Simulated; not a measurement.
**RbV2S2: one candidate structure**

Where does RbV2S2 go from the start given, ThCr2Si2 type (I4/mmm, No. 139)?

Program: an electronic-structure code. Level of theory: DFT PBE, scalar-relativistic, plane waves, PAW. These are calculated values, not measurements.

## (1) The structure to begin with

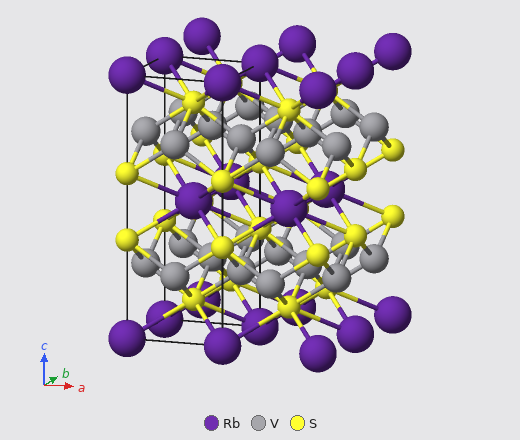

Start, viewed slightly off an axis; rubidium purple, vanadium grey, sulfur yellow. 2×2×1 cells are drawn. Atoms on the faces are drawn again on the opposite ones. The cell drawn here is the conventional one.

Coordinates:

```xyz
5
Lattice="-2.1665 2.1665 5.6845 2.1665 -2.1665 5.6845 2.1665 2.1665 -5.6845" Properties=species:S:1:pos:R:3 pbc="T T T"
Rb    0.0000    0.0000    0.0000
V     2.1665    0.0000    2.8423
V     0.0000    2.1665    2.8423
S     0.0000    0.0000    7.1170
S     0.0000    0.0000    4.2520
```

## (2) Probe: one point at the start

input.yaml reads:

```yaml
crystal:
  lattice:
    - [-2.1665492678, 2.1665492678, 5.6845104551]
    - [2.1665492678, -2.1665492678, 5.6845104551]
    - [2.1665492678, 2.1665492678, -5.6845104551]
  atoms:
    - { symbol: Rb, position: [0.0, 0.0, 0.0] }
    - { symbol: V, position: [0.25, 0.75, 0.5], spin: 2.0 }
    - { symbol: V, position: [0.75, 0.25, 0.5], spin: 2.0 }
    - { symbol: S, position: [0.626, 0.626, 0.0] }
    - { symbol: S, position: [0.374, 0.374, 0.0] }
basis:
  ecutwfc: 420
kpoints:
  mp_grid: { grid: [6, 6, 6] }
hamiltonian:
  xc: pbe
scf:
  occupations: { method: gaussian, width: 0.1 }
  lower_state_search: "off"
output:
  forces: true
  stress: true
  eigenvalues: true
  populations: true
magnetization:
  spin_polarized: true
```

The run is started by

```
> dft run input.yaml --threads 1 --pin off --max-ram 2560MiB --backend cpu --events-out ev --progress --plain --runs-dir out
```

Output (excerpt; [...] marks lines left out):

```text
[...]
SCF converged after 14 iterations
Magnetization: 5.1781 μB (26.0891 up, 20.9109 down)
Absolute magnetization: 5.5408 μB (∫|ρ↑−ρ↓|, with the PAW one-centre terms)
Spin contamination: 0.0648 ħ² per cell (⟨S²⟩ above its minimum at these occupations)
Per-site moments (μB) at R_I (Å): [(0.05405564388918728, 1.3951966021880498), (2.0681866040764327, 1.066243084439573), (2.0681866040764327, 1.066243084439573), (-0.06677809382445614, 1.066243084439573), (-0.06677809382445613, 1.066243084439573)]
Free energy (F): -10898.064521 eV
[...]
E sigma→0 (E₀):  -10898.054608 eV
Entropy (-TS):   -0.019825 eV (-3.965 meV/atom)
Fermi energy:    9.661316 eV
[...]
  atom   2  V     -0.00000000    -0.00000000     0.00000000
  atom   3  V      0.00000000     0.00000000    -0.00000000
  atom   4  S      0.00000000     0.00000000     3.28098800
  atom   5  S      0.00000000     0.00000000    -3.28098800
[...]
--- Stress (GPa, compression-positive) ---
       -8.589885       0.000000       0.000000
        0.000000      -8.589885       0.000000
        0.000000       0.000000       1.853007
  P = ⅓ Tr σ = -5.1089 GPa (-51.089 kbar)
--- Band table (eV; the first three rows and the last of 60) ---
[...]
--- Löwdin populations: 5 sites ---
  site symbol       q [e]    m [muB]
     0     Rb      8.3345     0.0268
     1      V     12.4856     2.6042
     2      V     12.4856     2.6042
     3      S      6.5886    -0.1261
     4      S      6.5886    -0.1261
  spilling = 0.011000 (of n_electrons = 47.000000)
```

Run time: 18 s. Hardware: 1 thread of Arm Neoverse V2, shared host; peak memory 0.42 GiB.

Site by site:

| atom | moment in the atom's sphere (μB) | Löwdin electrons |
| --- | --- | --- |
| Rb1 | 0.05 | 8.33 |
| V2 | 2.07 | 12.49 |
| V3 | 2.07 | 12.49 |
| S4 | -0.07 | 6.59 |
| S5 | -0.07 | 6.59 |

The Löwdin counts miss 0.52 of the 47 electrons, which the atomic orbitals do not span, so they are no charges.

Read-out: pressure -5.1 GPa, largest force 3.28 eV/Å, gap on this mesh none (metal). With stress or forces this large, a rough relaxation on a coarse mesh goes ahead of the careful one.

(Part 1 of 3 ends here.)
